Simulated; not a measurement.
# TiSi: vibrational heat capacity

TiSi (space group Fm3̄m, No. 225); a = 5.037 Å. The phonons behind the curve were computed with PBEsol by density-functional perturbation theory on 4 × 4 × 4 wavevectors (a plane-wave cutoff of 420 eV and 12 × 12 × 12 k-points), at the computed lattice constants.

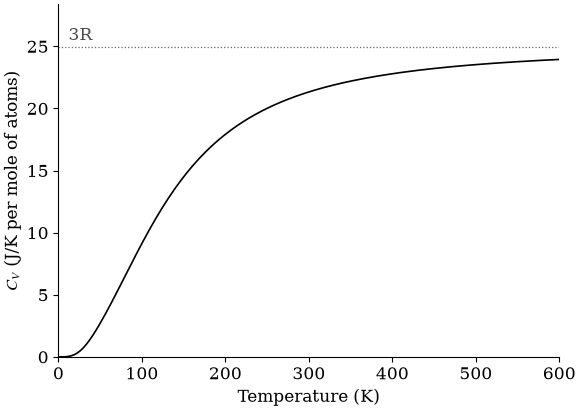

At 300 K the heat capacity is 21.3 J/K per mole of atoms, 86 % of the classical 3R = 24.9. It passes half of the classical value at 129 K. The highest phonon frequency is 411 cm⁻¹, which corresponds to 591 K: far below that temperature the stiffest modes are hardly excited. The calculation is harmonic and at constant volume, so a measured heat capacity at constant pressure lies somewhat higher at high temperature.

The structure was drawn up for calculations; no measured crystal of this kind stands behind it.

The run (DFPT phonons, PBEsol, TiSi, 2 atoms, k-mesh 12×12×12, cutoff 420 eV, q-mesh 4×4×4) took 97 s on 4 threads of Arm Neoverse V2, shared host.
